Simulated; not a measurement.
# Sr2Hf2W: from a guess to a relaxed structure, part 3 of 3

The task: take a trial cell of Sr2Hf2W to zero force and stress.

DFT PBE, scalar-relativistic, plane waves, PAW.

## Step 4: Full relaxation

The end of the coarse run is made exact in the group found at a tolerance of 0.06 Å and reduced to its primitive cell.

File input.yaml:

```yaml
crystal:
  lattice:
    - [3.4236478723, 0.0, 0.0]
    - [-1.7118239361, 2.964966031, 0.0]
    - [0.0, 0.0, 13.6492283937]
  atoms:
    - { symbol: Sr, position: [0.6666666667, 0.3333333333, 0.375526837] }
    - { symbol: Sr, position: [0.3333333333, 0.6666666667, 0.8072041851] }
    - { symbol: Hf, position: [0.3333333333, 0.6666666667, 0.1371394683] }
    - { symbol: Hf, position: [0.0, 0.0, 0.5884954837] }
    - { symbol: W, position: [0.0, 0.0, 0.0015417058] }
basis:
  ecutwfc: 420
kpoints:
  mp_grid: { grid: [12, 12, 4] }
hamiltonian:
  xc: pbe
scf:
  occupations: { method: gaussian, width: 0.1 }
output:
  forces: true
  stress: true
  eigenvalues: true
relax:
  adjacent_minimum: "off"
  f_tol: 0.01
  max_steps: 80
  cell: { stress_tol: 0.05 }
```

Launch:

```console
$ dft run input.yaml --threads 1 --pin off --max-ram 2560MiB --backend cpu --events-out ev --progress --plain --runs-dir out
```

Output:

```text
Warning: RAYON_NUM_THREADS=1 ignored (pool sized by the plan → 1); use --threads N
Engine: dft, aarch64-unknown-linux-gnu
Pseudopotentials: kind: paw
Pseudopotential: Sr, paw, valence charge 10, recommended cutoff 420 eV (normal), Sr.paw
Pseudopotential: Hf, paw, valence charge 26, recommended cutoff 420 eV (normal), Hf.paw
Pseudopotential: W, paw, valence charge 14, recommended cutoff 420 eV (normal), W.paw
Functional definition: PBE
  parameter kappa = 0.804
  parameter beta = 0.06672455060314922
  exchange = pbe_x(kappa = kappa, mu = beta*pi^2/3)
  correlation = pbe_c(beta = beta)
Crystal: 5 atoms, lattice volume = 138.553 Å³
Basis set: ecut = 420 eV, 2697 PW (Γ), exchange–correlation on 48×48×192 points (8 copies of the dense FFT grid, shifted against one another)
Bands: 52, of which v1, the nominal top of the filled ones, is band 43 counted from 1 (42 counted from 0)
Symmetry: 6 space group operations
Space group: P3m1 (ITA 156), of the structure as read, at distance tolerance 5.2e-5 Å
k-points: 69 of 576 (time reversal used)
Non-local potential: Sr, projectors of the file, l = 0: 3, l = 1: 2, l = 2: 2
Non-local potential: Hf, projectors of the file, l = 0: 3, l = 1: 2, l = 2: 2, l = 3: 3
Non-local potential: W, projectors of the file, l = 0: 3, l = 1: 2, l = 2: 2, l = 3: 1
PAW form: soft (Blöchl's): semilocal exchange-correlation on the pseudo side does not see the compensation charge
PAW one-centre angular grid: Sr, 110 points (default); XC on 64 Gauss nodes
PAW one-centre angular grid: Hf, 590 points (default); XC on 64 Gauss nodes
PAW one-centre angular grid: W, 590 points (default); XC on 64 Gauss nodes
Initial density: superposition of atomic densities (neutral atoms: chi_scale 0, normalization atom), corrected by the library's trained network
Initial wavefunctions: pseudopotential atomic-orbital guess
Functional: x = pbe(κ = 0.804, μ = 0.2195149727645171), c = pbe(β = 0.06672455060314922)
SCF iter   1: F=—  HF=-48911.689891 eV  |F-HF|=—  |Δ(HF+E_count)|=         —  Δρ=1.13e-2  dr2=1.20e0  ethr=1.77e-3  ⟨swp⟩=7.6  Hψ=16547  notcnv=0
preconditioner: auto → Kerker (q_TF=auto, 2.520 Å⁻¹)  [metal: Δε(μ)=0.005 eV  Ē_g=11.396 eV  σ=0.100 eV  W_gap=0.03  n_scr=40 (ndim 8)  ℏωp=24.0 eV  f_vac=0.000  D(μ)=6.88/eV (n_scr^D=66)]
SCF iter   2: F=—  HF=-48911.628472 eV  |F-HF|=—  |Δ(HF+E_count)|=   6.14e-2  Δρ=5.12e-3  dr2=2.11e-1  ethr=1.40e-3  ⟨swp⟩=1.0  Hψ=4141  notcnv=0  defer=5
SCF iter   3: F=—  HF=-48911.612982 eV  |F-HF|=—  |Δ(HF+E_count)|=   1.55e-2  Δρ=1.27e-3  dr2=6.81e-3  ethr=2.46e-4  ⟨swp⟩=1.9  Hψ=3670  notcnv=0  defer=5
SCF iter   4: F=—  HF=-48911.611895 eV  |F-HF|=—  |Δ(HF+E_count)|=   1.09e-3  Δρ=8.50e-4  dr2=2.56e-3  ethr=7.92e-6  ⟨swp⟩=2.0  Hψ=6363  notcnv=0  defer=5
SCF iter   5: F=—  HF=-48911.611257 eV  |F-HF|=—  |Δ(HF+E_count)|=   6.38e-4  Δρ=3.01e-4  dr2=2.93e-4  ethr=2.98e-6  ⟨swp⟩=2.0  Hψ=4546  notcnv=0  defer=5
SCF iter   6: F=—  HF=-48911.611233 eV  |F-HF|=—  |Δ(HF+E_count)|=   2.40e-5  Δρ=1.21e-4  dr2=4.66e-5  ethr=3.40e-7  ⟨swp⟩=1.8  Hψ=3947  notcnv=0  defer=5
SCF iter   7: F=—  HF=-48911.611212 eV  |F-HF|=—  |Δ(HF+E_count)|=   2.11e-5  Δρ=3.48e-5  dr2=2.68e-6  ethr=5.42e-8  ⟨swp⟩=2.0  Hψ=6441  notcnv=0  defer=125
SCF iter   8: F=—  HF=-48911.611212 eV  |F-HF|=—  |Δ(HF+E_count)|=   9.42e-8  Δρ=2.02e-5  dr2=1.12e-6  ethr=3.11e-9  ⟨swp⟩=2.0  Hψ=6322  notcnv=0  defer=126
SCF iter   9: F=—  HF=-48911.611211 eV  |F-HF|=—  |Δ(HF+E_count)|=   1.12e-6  Δρ=6.30e-6  dr2=8.44e-8  ethr=1.16e-10  ⟨swp⟩=10.2  Hψ=18071  notcnv=0
SCF iter  10: F=-48911.611211 eV  HF=-48911.611211 eV  |F-HF|=4.19e-9  |Δ(HF+E_count)|=   1.34e-8  Δρ=2.23e-6  dr2=1.18e-8  ethr=9.82e-11  ⟨swp⟩=4.0  Hψ=11512  notcnv=0
SCF 1 converged in 10 iterations: F = -48911.611211 eV  dr2 = 1.18e-8
relax step   1: F+E_penalty+E_count = -48911.61121075 eV  Δ(F+E_penalty+E_count) = +0.000e0 eV  max|allowed force component| = 1.341e-1 eV/Å  Δτ_max = 0.0000 Å  P = -0.089 GPa  Ω = 138.553 Å³  (10 SCF iters, dr2 threshold 1.00e-7 eV, accepted)
Crystal: 5 atoms, lattice volume = 138.498 Å³
Initial density: handed on by an earlier stage of this run
Initial wavefunctions: those handed on with the density
iter 1 solved again at ethr=7.44e-4 eV; its pass at ethr=3.10e-3 eV (dr2=6.40e-1 eV) is discarded
SCF iter   1: F=—  HF=-48911.624964 eV  |F-HF|=—  |Δ(HF+E_count)|=         —  Δρ=5.01e-3  dr2=6.48e-1  ethr=7.44e-4  ⟨swp⟩=1.0  Hψ=13139  notcnv=0
preconditioner: auto → Kerker (q_TF=auto, 2.520 Å⁻¹)  [metal: Δε(μ)=0.001 eV  Ē_g=11.362 eV  σ=0.100 eV  W_gap=0.00  n_scr=40 (ndim 8)  ℏωp=24.0 eV  f_vac=0.000  D(μ)=7.56/eV (n_scr^D=78)]
SCF iter   2: F=—  HF=-48911.613847 eV  |F-HF|=—  |Δ(HF+E_count)|=   1.11e-2  Δρ=2.15e-3  dr2=1.37e-1  ethr=7.44e-4  ⟨swp⟩=1.0  Hψ=3588  notcnv=0
SCF iter   3: F=—  HF=-48911.610883 eV  |F-HF|=—  |Δ(HF+E_count)|=   2.96e-3  Δρ=4.48e-4  dr2=7.20e-4  ethr=1.59e-4  ⟨swp⟩=1.0  Hψ=3588  notcnv=0
SCF iter   4: F=—  HF=-48911.610921 eV  |F-HF|=—  |Δ(HF+E_count)|=   3.87e-5  Δρ=2.61e-4  dr2=2.27e-4  ethr=8.38e-7  ⟨swp⟩=2.0  Hψ=6510  notcnv=0
SCF iter   5: F=—  HF=-48911.610832 eV  |F-HF|=—  |Δ(HF+E_count)|=   8.95e-5  Δρ=8.95e-5  dr2=4.26e-5  ethr=2.64e-7  ⟨swp⟩=2.0  Hψ=4815  notcnv=0
SCF iter   6: F=—  HF=-48911.610830 eV  |F-HF|=—  |Δ(HF+E_count)|=   2.34e-6  Δρ=3.08e-5  dr2=7.98e-6  ethr=4.95e-8  ⟨swp⟩=1.1  Hψ=3594  notcnv=0
SCF iter   7: F=—  HF=-48911.610830 eV  |F-HF|=—  |Δ(HF+E_count)|=   2.14e-8  Δρ=1.45e-5  dr2=6.46e-7  ethr=9.28e-9  ⟨swp⟩=2.0  Hψ=4554  notcnv=0
SCF iter   8: F=-48911.610829 eV  HF=-48911.610829 eV  |F-HF|=7.68e-8  |Δ(HF+E_count)|=   2.40e-7  Δρ=5.93e-6  dr2=6.51e-8  ethr=5.81e-10  ⟨swp⟩=6.5  Hψ=14117  notcnv=0
SCF 2 converged in 8 iterations: F = -48911.610829 eV  dr2 = 6.51e-8
relax step   2: F+E_penalty+E_count = -48911.61082928 eV  Δ(F+E_penalty+E_count) = +3.815e-4 eV  max|allowed force component| = 2.261e-1 eV/Å  Δτ_max = 0.0282 Å  P = +0.353 GPa  Ω = 138.498 Å³  energy of the carried Pulay correction = +7.389e-6 eV  (8 SCF iters, dr2 threshold 5.00e-7 eV, rejected (line search))
Crystal: 5 atoms, lattice volume = 138.658 Å³
iter 1 solved again at ethr=1.76e-4 eV; its pass at ethr=3.10e-3 eV (dr2=1.52e-1 eV) is discarded
SCF iter   1: F=—  HF=-48911.616226 eV  |F-HF|=—  |Δ(HF+E_count)|=         —  Δρ=2.50e-3  dr2=1.52e-1  ethr=1.76e-4  ⟨swp⟩=1.0  Hψ=12715  notcnv=0
preconditioner: auto → Kerker (q_TF=auto, 2.520 Å⁻¹)  [metal: Δε(μ)=0.008 eV  Ē_g=11.350 eV  σ=0.100 eV  W_gap=0.05  n_scr=40 (ndim 8)  ℏωp=24.0 eV  f_vac=0.000  D(μ)=8.16/eV (n_scr^D=80)]
SCF iter   2: F=—  HF=-48911.613628 eV  |F-HF|=—  |Δ(HF+E_count)|=   2.60e-3  Δρ=1.08e-3  dr2=3.18e-2  ethr=1.76e-4  ⟨swp⟩=1.0  Hψ=3588  notcnv=0
SCF iter   3: F=—  HF=-48911.612913 eV  |F-HF|=—  |Δ(HF+E_count)|=   7.15e-4  Δρ=2.18e-4  dr2=2.91e-4  ethr=3.70e-5  ⟨swp⟩=1.0  Hψ=3588  notcnv=0
SCF iter   4: F=—  HF=-48911.612921 eV  |F-HF|=—  |Δ(HF+E_count)|=   8.42e-6  Δρ=1.18e-4  dr2=4.61e-5  ethr=3.39e-7  ⟨swp⟩=2.6  Hψ=5880  notcnv=0
SCF iter   5: F=—  HF=-48911.612895 eV  |F-HF|=—  |Δ(HF+E_count)|=   2.67e-5  Δρ=4.34e-5  dr2=3.98e-6  ethr=5.36e-8  ⟨swp⟩=2.0  Hψ=5995  notcnv=0
SCF iter   6: F=—  HF=-48911.612896 eV  |F-HF|=—  |Δ(HF+E_count)|=   1.60e-6  Δρ=1.31e-5  dr2=6.17e-7  ethr=4.63e-9  ⟨swp⟩=2.1  Hψ=4925  notcnv=0
SCF iter   7: F=—  HF=-48911.612896 eV  |F-HF|=—  |Δ(HF+E_count)|=   1.27e-8  Δρ=5.82e-6  dr2=6.95e-8  ethr=7.17e-10  ⟨swp⟩=2.0  Hψ=6216  notcnv=0
SCF iter   8: F=—  HF=-48911.612896 eV  |F-HF|=—  |Δ(HF+E_count)|=   2.46e-8  Δρ=2.33e-6  dr2=1.22e-8  ethr=8.09e-11  ⟨swp⟩=2.0  Hψ=6533  notcnv=0
SCF iter   9: F=—  HF=-48911.612896 eV  |F-HF|=—  |Δ(HF+E_count)|=   4.90e-9  Δρ=8.74e-7  dr2=1.69e-9  ethr=1.42e-11  ⟨swp⟩=2.0  Hψ=6029  notcnv=0
SCF iter  10: F=—  HF=-48911.612896 eV  |F-HF|=—  |Δ(HF+E_count)|=  2.33e-10  Δρ=3.21e-7  dr2=2.85e-10  ethr=1.97e-12  ⟨swp⟩=2.0  Hψ=4627  notcnv=0
SCF iter  11: F=-48911.612896 eV  HF=-48911.612896 eV  |F-HF|=1.46e-11  |Δ(HF+E_count)|=  1.46e-11  Δρ=8.37e-8  dr2=1.45e-11  ethr=1.00e-12  ⟨swp⟩=5.1  Hψ=14298  notcnv=0
SCF 3 converged in 11 iterations: F = -48911.612896 eV  dr2 = 1.45e-11
relax step   3: F+E_penalty+E_count = -48911.61289627 eV  Δ(F+E_penalty+E_count) = -1.686e-3 eV  max|allowed force component| = 1.490e-2 eV/Å  Δτ_max = 0.0139 Å  P = +0.027 GPa  Ω = 138.658 Å³  energy of the carried Pulay correction = -1.387e-5 eV  (11 SCF iters, accepted)
[... 11 lines left out ...]
relax step   4: F+E_penalty+E_count = -48911.61305643 eV  Δ(F+E_penalty+E_count) = -1.602e-4 eV  max|allowed force component| = 3.232e-3 eV/Å  Δτ_max = 0.0056 Å  P = +0.015 GPa  Ω = 138.782 Å³  energy of the carried Pulay correction = -3.033e-5 eV  (7 SCF iters, dr2 threshold 3.72e-8 eV, accepted)
Initial wavefunctions: pseudopotential atomic-orbital guess (no wavefunctions were taken with the density)
iter 1 solved again at ethr=8.58e-6 eV; its pass at ethr=3.10e-3 eV (dr2=7.38e-3 eV) is discarded
SCF iter   1: F=—  HF=-48911.613099 eV  |F-HF|=—  |Δ(HF+E_count)|=         —  Δρ=1.79e-5  dr2=4.31e-8  ethr=8.58e-6  ⟨swp⟩=2.4  Hψ=23770  notcnv=0
eigensolver tolerance schedule: the retry pair's looser diagonalisation over-reported the residual by 171109.48 of it (diagonalisation noise at an unbounded share of the residual, at the tolerance the schedule requests for it); recorded, not acted on — ethr = c·dr2/N_el stays at c = 1.0e-1
preconditioner: auto → Kerker (q_TF=auto, 2.519 Å⁻¹)  [metal: Δε(μ)=0.002 eV  Ē_g=11.356 eV  σ=0.100 eV  W_gap=0.01  n_scr=40 (ndim 8)  ℏωp=24.0 eV  f_vac=0.000  D(μ)=7.98/eV (n_scr^D=80)]
SCF iter   2: F=—  HF=-48911.613090 eV  |F-HF|=—  |Δ(HF+E_count)|=   8.45e-6  Δρ=9.03e-6  dr2=1.39e-8  ethr=5.02e-11  ⟨swp⟩=4.7  Hψ=10021  notcnv=0
SCF iter   3: F=—  HF=-48911.613090 eV  |F-HF|=—  |Δ(HF+E_count)|=   3.43e-7  Δρ=5.15e-6  dr2=4.60e-9  ethr=1.62e-11  ⟨swp⟩=2.9  Hψ=5582  notcnv=0
SCF iter   4: F=—  HF=-48911.613091 eV  |F-HF|=—  |Δ(HF+E_count)|=   1.61e-7  Δρ=4.71e-7  dr2=9.42e-10  ethr=5.35e-12  ⟨swp⟩=2.0  Hψ=6266  notcnv=0
SCF iter   5: F=—  HF=-48911.613091 eV  |F-HF|=—  |Δ(HF+E_count)|=  2.04e-10  Δρ=2.73e-7  dr2=2.29e-10  ethr=1.09e-12  ⟨swp⟩=2.0  Hψ=4841  notcnv=0
SCF iter   6: F=-48911.613091 eV  HF=-48911.613091 eV  |F-HF|=7.28e-12  |Δ(HF+E_count)|=  4.37e-11  Δρ=8.86e-8  dr2=2.13e-11  ethr=1.00e-12  ⟨swp⟩=5.3  Hψ=14548  notcnv=0
SCF 5 converged in 6 iterations: F = -48911.613091 eV  dr2 = 2.13e-11
relax step   5: F+E_penalty+E_count = -48911.61309065 eV  Δ(F+E_penalty+E_count) = -3.422e-5 eV  max|allowed force component| = 3.188e-3 eV/Å  Δτ_max = 0.0000 Å  P = +0.016 GPa  Ω = 138.782 Å³  stress off target by 3.05e-2 GPa  SCF on the basis re-selected at this cell (its energy is not comparable with the rows above)  (6 SCF iters)
basis re-selected at this cell: Δ(F+E_penalty+E_count) = -3.422e-5 eV, ΔP = +0.000 GPa vs the last step (what re-selecting the basis moved, of the pressure what is left beyond the Pulay correction that the steps carried, after the strain that the cell walked since its last selection, with what the two solves' SCF thresholds leave and, on support functions, any second-order correction that the steps lacked; it is no measure of the basis error at this ecutwfc). This SCF's stress stands 3.05e-2 GPa from its target on what of the cell is left free (relax.cell.stress_tol is 5.00e-2 GPa) and its largest allowed force component is 3.19e-3 eV/Å (relax.f_tol is 1.00e-2 eV/Å): within both
SCF converged after 6 iterations
Free energy (F): -48911.613091 eV
Harris-Foulkes:  -48911.613091 eV  (|F-HF|=7.28e-12)
Internal energy: -48911.573196 eV  (E = F + TS)
E sigma→0 (E₀):  -48911.593144 eV
Entropy (-TS):   -0.039894 eV (-7.979 meV/atom)
Fermi energy:    12.991909 eV
--- Per-component energies (eV) ---
  E_band       = -583.435216
  E_kinetic    = 1784.405244
  E_local      = -17463.447674  (includes V_loc(G=0)·N_el)
  E_nonlocal   = -2079.886577
  E_hartree    = 7812.567498
  E_xc         = -1209.297363
  E_vxc        = -1089.519387  (∫ρ·V_xc dr)
  E_paw        = -27806.789167  (= ΣΔE_a)
  E_vpaw       = 2639.878407  (= ΣTr[D̂ρ^β])
  E_aug_tail   = -0.000062  (compensation charges beyond the density's cutoff)
  E_ewald      = -9949.125096
  E_smearing   = -0.039894  (= −TS)
  E_closure    = 0.000000  (closes the sum)
  Σ components = -48911.613091   (vs F -48911.613091, Δ=0.00e0)
--- Forces (eV/Å), atoms counted from 1 ---
  atom   1  Sr     0.00000000     0.00000000     0.00162191
  atom   2  Sr     0.00000000    -0.00000000    -0.00121771
  atom   3  Hf    -0.00000000     0.00000000     0.00294987
  atom   4  Hf    -0.00000000     0.00000000    -0.00016443
  atom   5  W      0.00000000    -0.00000000    -0.00318723
  max |Σ_I F_I| component: 2.40e-6 eV/Å
--- Stress (GPa, compression-positive) ---
        0.008081       0.000000      -0.000000
        0.000000       0.008081      -0.000000
       -0.000000      -0.000000       0.030507
  P = ⅓ Tr σ = 0.0156 GPa (0.156 kbar)
--- Band table (eV; the first three rows and the last of 69) ---
  k-point 0: bands = ["-60.2702", "-49.3686", "-48.5144", "-24.5006", "-24.5006", "-24.4789", "-22.5503", "-22.4355", "-18.0318", "-17.8077", "-17.8077", "-17.2286", "-17.0619", "-17.0619", "-4.5567", "-4.4670", "-4.0999", "-4.0999", "-4.0049", "-4.0049", "0.6405", "0.6486", "0.6486", "0.6547", "0.6547", "0.6581", "0.6989", "1.4965", "1.5070", "1.5156", "1.5156", "1.5195", "1.5195", "1.5494", "6.8512", "7.9592", "9.1467", "10.2430", "10.8142", "12.4138", "12.4138", "12.7172", "12.7172", "12.7666", "13.4318", "14.1880", "14.4338", "14.4338", "14.8439", "15.7503", "15.7503", "16.0729"]
  k-point 1: bands = ["-60.2702", "-49.3686", "-48.5144", "-24.5006", "-24.5006", "-24.4789", "-22.5503", "-22.4355", "-18.0318", "-17.8077", "-17.8077", "-17.2286", "-17.0619", "-17.0619", "-4.5565", "-4.4672", "-4.0999", "-4.0999", "-4.0049", "-4.0049", "0.6405", "0.6486", "0.6486", "0.6547", "0.6547", "0.6581", "0.6989", "1.4965", "1.5070", "1.5156", "1.5156", "1.5195", "1.5195", "1.5494", "6.8708", "7.8854", "9.2493", "10.2823", "10.7070", "12.4137", "12.4137", "12.7159", "12.7173", "12.7173", "13.5255", "14.2144", "14.4329", "14.4329", "14.7890", "15.7521", "15.7521", "16.1107"]
  k-point 2: bands = ["-60.2702", "-49.3686", "-48.5144", "-24.5006", "-24.5006", "-24.4788", "-22.5503", "-22.4355", "-18.0318", "-17.8077", "-17.8077", "-17.2286", "-17.0619", "-17.0619", "-4.5564", "-4.4674", "-4.0999", "-4.0999", "-4.0049", "-4.0049", "0.6405", "0.6486", "0.6486", "0.6548", "0.6548", "0.6581", "0.6989", "1.4965", "1.5070", "1.5156", "1.5156", "1.5195", "1.5195", "1.5494", "6.8920", "7.8167", "9.3489", "10.3742", "10.5434", "12.4137", "12.4137", "12.6768", "12.7174", "12.7174", "13.6055", "14.2555", "14.4321", "14.4321", "14.7216", "15.7540", "15.7540", "16.1640"]
  k-point 68: bands = ["-60.2638", "-49.3534", "-48.4987", "-24.6055", "-24.5995", "-24.4613", "-22.3737", "-22.2590", "-17.9985", "-17.9984", "-17.9908", "-17.2591", "-17.2483", "-17.1902", "-4.9308", "-4.9290", "-4.8568", "-4.8382", "-4.3063", "-4.2080", "0.6441", "0.6441", "0.6530", "0.6538", "0.6539", "0.6647", "0.6879", "1.5087", "1.5099", "1.5099", "1.5139", "1.5221", "1.5247", "1.5383", "10.9805", "11.0933", "11.3194", "11.6208", "12.1600", "12.3807", "12.4823", "12.5439", "12.7209", "12.8635", "13.1087", "13.4514", "14.1211", "14.2598", "14.4275", "15.2211", "15.7745", "16.1816"]
--- Relaxed structure (4 steps of the walk, 3 accepted, 1 SCFs on fresh bases) ---
  F+E_penalty+E_count = -48911.61309065 eV   max|allowed force component| = 3.188e-3 eV/Å   (the final SCF, on the basis selected at the relaxed cell)
  cell:  # Å, volume = 138.7821 Å³
    - [3.419476297102098, -2.883230358805169e-11, 6.316472919573375e-19]
    - [-1.7097381485260794, 2.9613533409435777, 3.158236459771322e-19]
    - [2.5182198853047463e-18, 2.907789857262104e-18, 13.705145985308164]
  atoms:
    - { symbol: Sr, position: [0.666666666666667, 0.3333333333333334, 0.3754750881958448] }
    - { symbol: Sr, position: [0.33333333333333337, 0.6666666666666667, 0.8080661373201905] }
    - { symbol: Hf, position: [0.33333333333333337, 0.6666666666666667, 0.1357153655144281] }
    - { symbol: Hf, position: [-1.4382959211005967e-17, -2.3348746299906645e-17, 0.5894816425348024] }
    - { symbol: W, position: [-1.4961522517083394e-17, -2.381159694476791e-17, 0.0011694463347343748] }
```

Run time: 8.4 min. Hardware: 1 thread of Arm Neoverse N1, shared host; peak memory 0.63 GiB.

The steps of the relaxation:

| step | energy from step 1 (eV/cell) | largest force component (eV/Å) | pressure (GPa) | volume (Å³) |
| --- | --- | --- | --- | --- |
| 1 | 0.0000 | 0.1341 | -0.09 | 138.55 |
| 2 | 0.0004 | 0.2261 | 0.35 | 138.50 |
| 3 | -0.0017 | 0.0149 | 0.03 | 138.66 |
| 4 | -0.0018 | 0.0032 | 0.02 | 138.78 |
| 5 | -0.0019 | 0.0032 | 0.02 | 138.78 |

Step 1 is the start. Step 5 repeats the geometry before it on a plane-wave basis chosen anew for that cell, so its energy need not be comparable with the rows above. Step 2 was tried and not accepted.

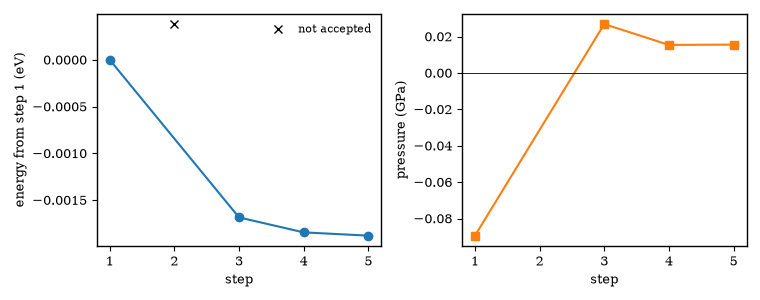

Energy and pressure along the relaxation.

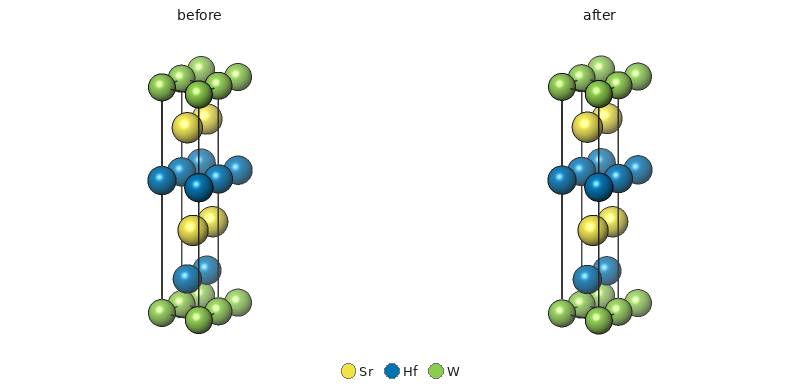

The structure before (left) and after (right) the relaxation, drawn at the same scale. The change is too small to see at this scale.

|  | before | after | change |
| --- | --- | --- | --- |
| a (Å) | 3.424 | 3.419 | -0.1 % |
| b (Å) | 3.424 | 3.419 | -0.1 % |
| c (Å) | 13.649 | 13.705 | +0.4 % |
| volume (Å³/atom) | 27.71 | 27.76 | +0.2 % |
| shortest distance (Å) | 2.708 | 2.701 | -0.2 % |
| space group (0.01 Å) | P3m1 | P3m1 | same |

Forces and stress were held to the start's 6 operations: a distortion of lower symmetry was not tested.

## Step 5: What came out

The summary covers parts 1 to 3. Changes of volume or cell count from the first structure of part 1.

```
                              quantity                                                                        value
symmetry at the end (tolerance 0.05 Å)                                                   space group P3m1 (No. 156)
                     conventional cell  a = 3.419 Å, b = 3.419 Å, c = 13.705 Å, α = 90.00°, β = 90.00°, γ = 120.00°
                                volume                                                                27.76 Å³/atom
              energy over the elements                                                                +0.88 eV/atom
                       gap on the mesh                                                                 none (metal)
```

The space group P3m1 (No. 156) is kept, and the volume per atom shrinks by 20.3 % from the first guess. The formation energy is positive, so the separate elements lie lower. No finished test with a distortion of lower symmetry is shown, so the end may be a saddle point. Spin-orbit coupling is left out for Hf, W.
